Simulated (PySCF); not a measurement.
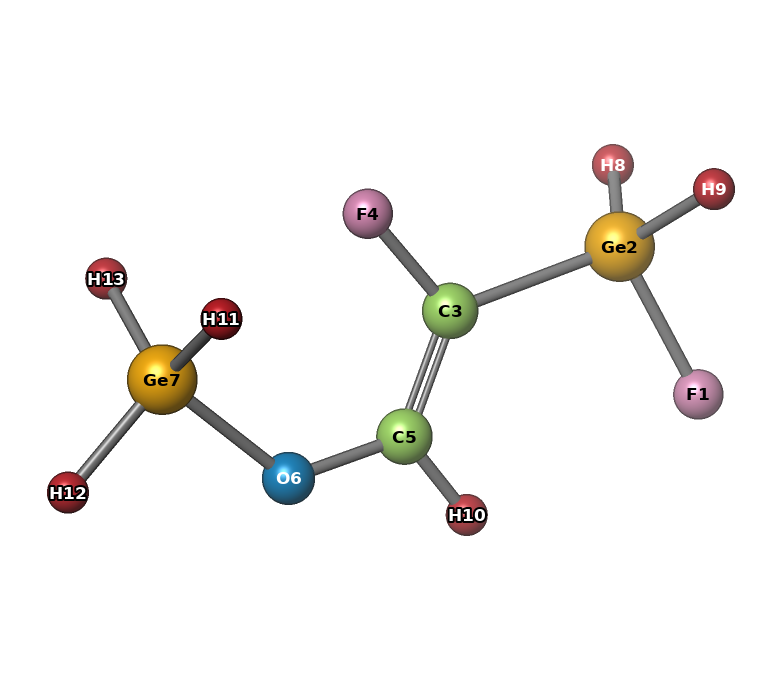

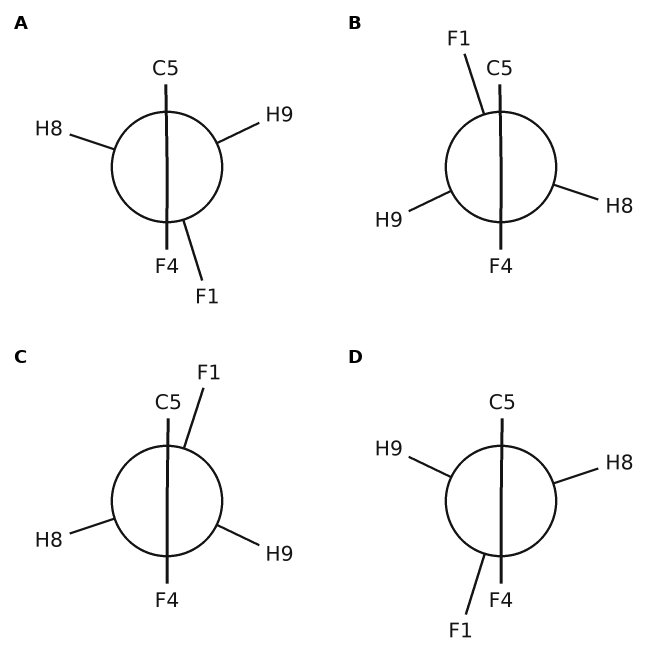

Depth is shown by fading: the farther an atom, the more it takes the colour of the background. Bonds that would overlap in a projection are set slightly apart. The computed structure is the end point of a GFN2-xTB optimisation. No frequency run is at hand to confirm it as a minimum.

Question: Which Newman projection shows the view along C3–Ge2, with C3 in front?

Answer: B. The torsion angle F4–C3–Ge2–F1 is 176°, antiperiplanar (anti).

Run time: the TDDFT B3LYP/def2-SVPD run behind this (13 atoms in its input) took 56 s of wall time on one thread of Arm Neoverse V2, with a peak memory of 0.97 GiB. The host was shared with other jobs.
